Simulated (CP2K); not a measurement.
# O 1s spectrum of N-methylformamide

N-methylformamide (C₂H₅NO) as a free molecule: its O 1s excitations, computed by linear-response time-dependent DFT in CP2K (PBE with 45 % exact exchange, aug-cc-pVDZ basis) at a relaxed geometry; the core level is corrected by the GW2X method. Each line is drawn as a Gaussian of 0.5 eV full width. The dashed line marks the ionisation threshold.

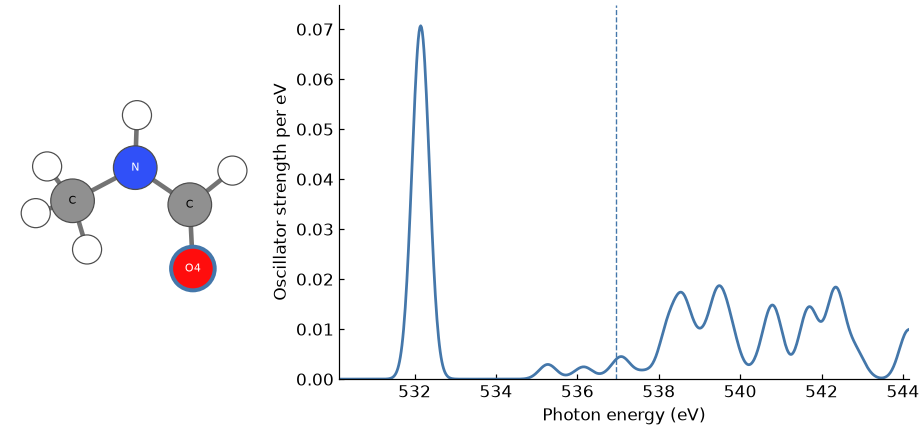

The first maximum lies at 532.2 eV, 4.8 eV below the threshold at 537.0 eV. Measured lines are widened by vibrations, which aren't included, and lines and thresholds may lie up to about 3 eV away. Above the threshold the continuum is cut into single lines by the finite basis, so their positions mean little.

Measured cost: 20 s on 2 threads of Arm Neoverse V1, shared host (CP2K, core-level spectrum, PBEh(45%), all-electron, C2H5NO, 9 atoms, basis aug-cc-pVDZ).
